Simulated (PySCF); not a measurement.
**H₉NO₃Si₃: density, localisation and related maps**

Input file:

```
{"job": {"kind": "uv", "xc": "CAM-B3LYP", "basis": "def2-SVPD", "nstates": 8, "ntriplets": 3}, "charge": 0, "multiplicity": 1}
N      0.152712    -2.061526     1.264303
Si    -0.350918    -0.443266     1.583468
O     -1.530311    -0.138973     0.517218
Si    -1.982284     0.501302    -0.897664
O      0.939218     0.500270     1.370457
Si     1.883524     1.199400     0.247098
O      1.683036     0.530265    -1.215377
H     -0.560093    -2.772519     1.241132
H      0.956371    -2.403118     1.765931
H     -0.883395    -0.079966     2.885321
H     -1.406373     1.835078    -1.053561
H     -3.439863     0.533928    -0.784163
H     -1.537201    -0.393233    -1.971231
H      1.482216     2.589583     0.097448
H      3.231198     0.974286     0.762298
H      1.354564    -0.362566    -1.289124
```

Run with:

```sh
OMP_NUM_THREADS=1 python probes_run.py task.json out
```

Geometry: GFN2-xTB.

The calculation used CAM-B3LYP/def2-SVPD, SCF density, gas phase (PySCF).

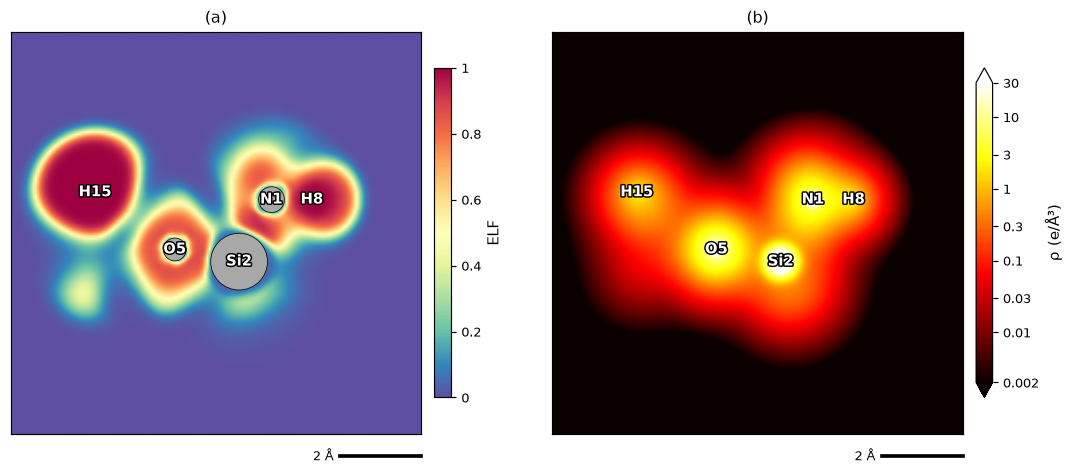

Figure 1. (a) ELF; (b) electron density on the plane of atoms N1, Si2 and O5. Grey discs cover the atomic cores in the ELF map.

Q: What does the map show?

A: Atoms in the plane: N, Si, O and H.
Si–O (1.61 Å): ρ at the midpoint is about 1.2 e/Å³; the ELF peaks at about 0.85 between the atoms; a short, strongly polar bond.
Si–N (1.72 Å): ρ is about 1.1 e/Å³ halfway; the ELF peaks at about 0.95 between the atoms; a polar covalent bond.
N–H (1.01 Å): the density is about 2.8 e/Å³ at the midpoint; the ELF climbs to about 1 towards the hydrogen, as it does in any bond to H; a covalent bond by its length.
The ELF also peaks beside O5, away from the bonds: lone-pair regions.

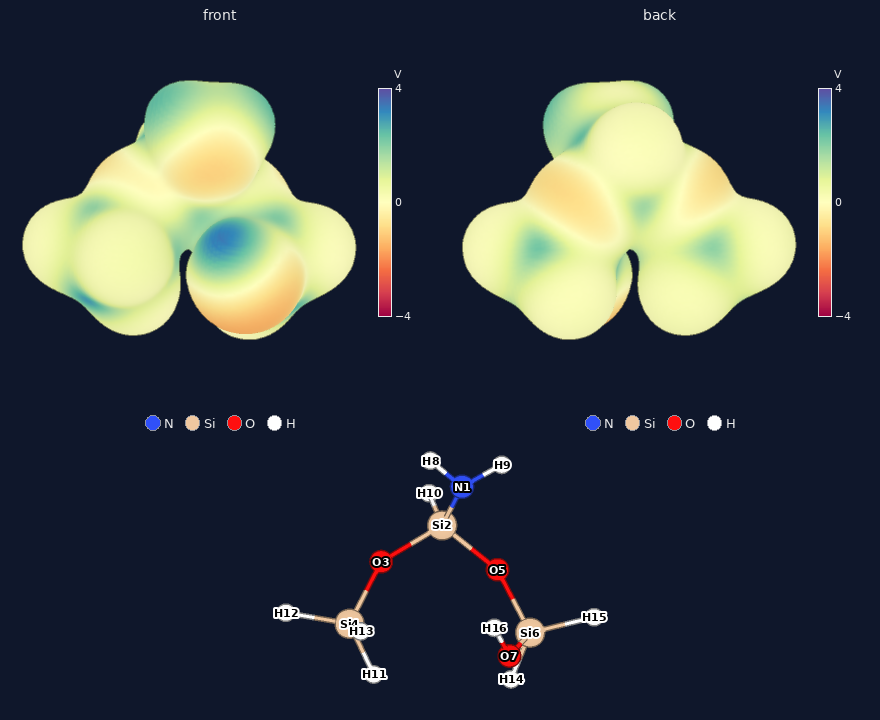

Figure 2. The electrostatic potential painted on the density surface at 0.004 e/bohr³, seen from the front and from behind; red is negative and blue positive. The bare structure is drawn below in the same view.

Q: Where is the surface potential most negative and most positive?

A: The most negative region (about −1.5 V, or −35 kcal/mol for a unit charge) lies over O7, the most positive (about +3.2 V, or +74 kcal/mol for a unit charge) over H16. O7 is a likely acceptor of a hydrogen bond.

Cost: the TDDFT CAM-B3LYP/def2-SVPD run behind this (16 atoms in its input) took 77 s (wall time) on one thread of Arm Neoverse V2, with a peak memory of 1 GiB. The host was shared with other jobs.
